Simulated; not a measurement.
# Gap against strain: armchair WS2 nanoribbon (N = 9, bare edges)

**Method.** Plane waves with PAW datasets, PBE, Fermi-Dirac smearing of 0.05 eV, no spin-orbit coupling. The period is scaled from its relaxed value of 5.482 Å and the atoms relax, within the symmetry of the start, at each strain ε (in %); gaps, in eV, are read on a band path.

```
period (Å)  energy (eV a cell)  place of the conduction minimum (Γ = 0, Z = 1)   ε     gap
     5.263              +0.476                                            0.00  −4   0.326
     5.373              +0.116                                            0.00  −2   0.353
     5.482               0.000                                            0.00   0  0.3819
     5.592              +0.107                                            0.00   2   0.409
     5.702              +0.412                                            0.00   4   0.429
```

One run is withheld: period (Å) = 5.811, with ε = 6. Fit a straight line gap = a + b × ε to the 5 rows shown and predict it.

**Fit.** The means are 0 for ε and 0.3798 for gap. The sum of products of deviations is 0.524 and the sum of squares in ε is 40, so b = 0.524 / 40 = 0.0131 and a = 0.3798 − (0.0131) × 0 = 0.3798. The residuals' standard deviation, with 3 degrees of freedom, is σ = 0.003.

**Prediction.** gap = 0.3798 + (0.0131) × 6 = 0.4584. The run gave 0.412, so the prediction less the run is +0.046. The standard error of a prediction there, σ√(1 + 1/5 + (6 − 0)²/40), is 0.0043, and the miss is 11 times that, for a point outside the fitted range. With so few rows σ is itself uncertain.

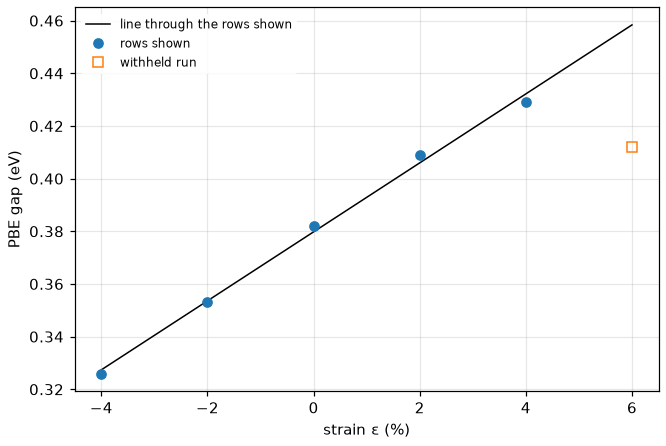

The fitted line, the rows shown and the withheld run.

The gap does not move one way: it turns somewhere between ε = 2 and 6 %, and the true extreme can lie between the rows, beyond the values shown.

Caveats: Kohn-Sham gaps of a wire among periodic images, which in a check on one flat ribbon (7 Å apart) lowered the gap by 0.2 eV and flattened the slope; the slope b × 100 is a mean deformation potential of the gap, in eV per unit strain. Between neighbouring runs it lies between −0.9 and 1.4 eV, so a bend, a kink or scatter between runs makes one line a rough account. The unstrained row comes from a denser mesh than the others, which shifts its energy a little. Series of this kind are told only where this holds: a gap at every strain (compound wires with polar facets were set aside first). 88 of 101 did.

Measured cost of this study's runs, whether or not they are used above (WS2, 27 atoms, cutoff 420 eV), all on 4 threads of Arm Neoverse V2, shared host:

| run | level | k-mesh | runs | wall time |
| --- | --- | --- | --- | --- |
| cell relaxation | PBE, spin-polarised | 1×1×15 | 1 | 13 min |
| SCF, bands and DOS | PBE | 1×1×15 | 1 | 6.4 min |
| relaxation of atoms and bands | PBE, spin-polarised | 1×1×12 | 2 | 16 to 17 min each |
| relaxation of atoms and bands | PBE, spin-polarised | 1×1×11 | 3 | 16 to 20 min each |

[Logs are printed without paths, hosts, clocks, repeated set-up lines and the standing remarks that a program may print on its own settings, such as how far it seeks lower states.]
